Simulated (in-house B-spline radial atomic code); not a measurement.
The neutral rhenium atom in the configuration [Xe] 4f14 5d5 6s2 (high spin). It is put inside a hard spherical wall of varying radius. Theory: non-relativistic PBE, spin-polarised, spherical fractional occupations, point nucleus, hard spherical wall, basis-set limit (computed with an in-house B-spline radial code). Wanted, and plotted below: the outer orbital energies (spin up), on a scale that is linear within ±10 eV and logarithmic beyond.

The levels rise as the wall closes in: 6s↑ goes from −5.23 eV at 8.8 bohr to 679.9 eV at 1.3 bohr and passes zero between 4.64 and 4.16 bohr. No two of the levels drawn cross. The fastest to rise is 6s↑ (by 685.1 eV), the slowest 4f↑ (by 201.8 eV): the wall presses hardest on the most extended orbitals.

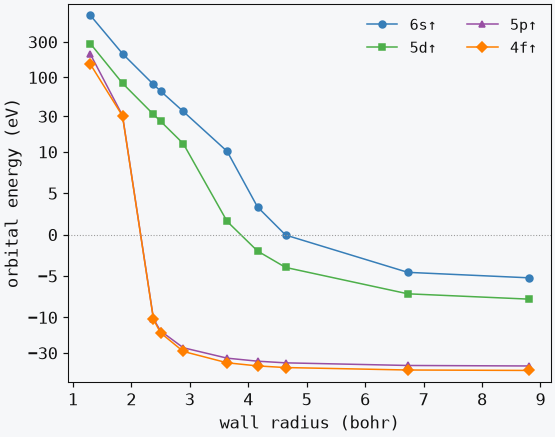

Timing: 10 timed runs behind this took 0.1 to 0.12 s of wall time each (median 0.1 s), on one thread (processor not recorded).
